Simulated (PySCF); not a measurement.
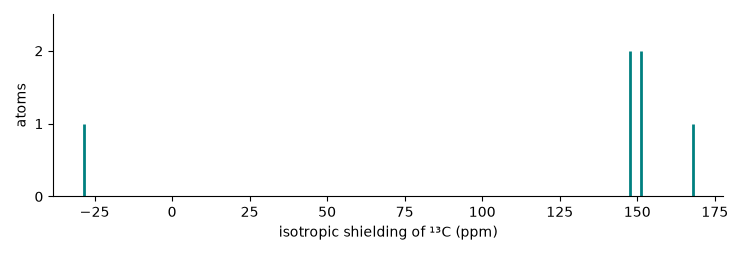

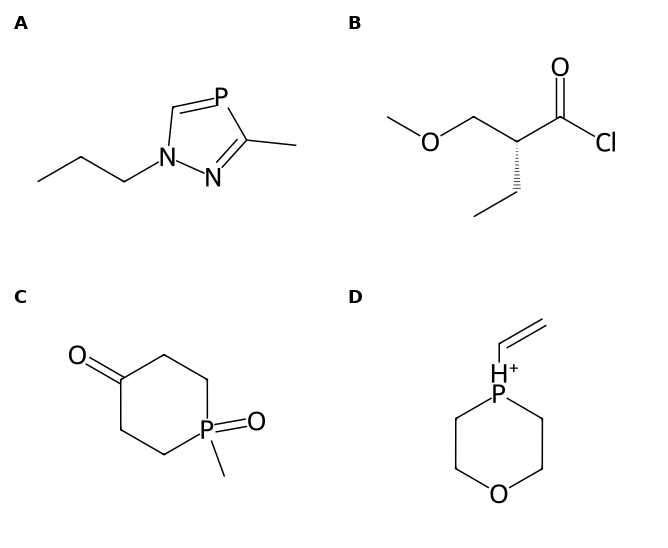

The sticks are computed shieldings of one of the molecules, for one fixed geometry (GFN2-xTB) with near-equal lines merged to their mean. Low shielding means a high chemical shift. Method: GIAO PBE0/pcSseg-1 NMR shielding, non-relativistic, gas phase (PySCF 2.14.0).

### Which molecule gives this pattern?

C, `CP1(=O)CCC(=O)CC1`. Its 6 C atoms give lines at −28.5, 147.6 (2 atoms), 151.1 (2 atoms), 167.8 ppm.

The geometry is semi-empirical. Around P such bond lengths and angles can be off by a tenth of an ångström or more and by several degrees, and values that hang on the shape move with them.

Run times: 4 timed runs behind this (PBE0/pcSseg-1 NMR shielding; inputs of 20 atoms) needed 33 to 43 s of wall time each, on one thread of Arm Neoverse V1 or Arm Neoverse V2. The hosts were shared with other jobs, which can slow a run.
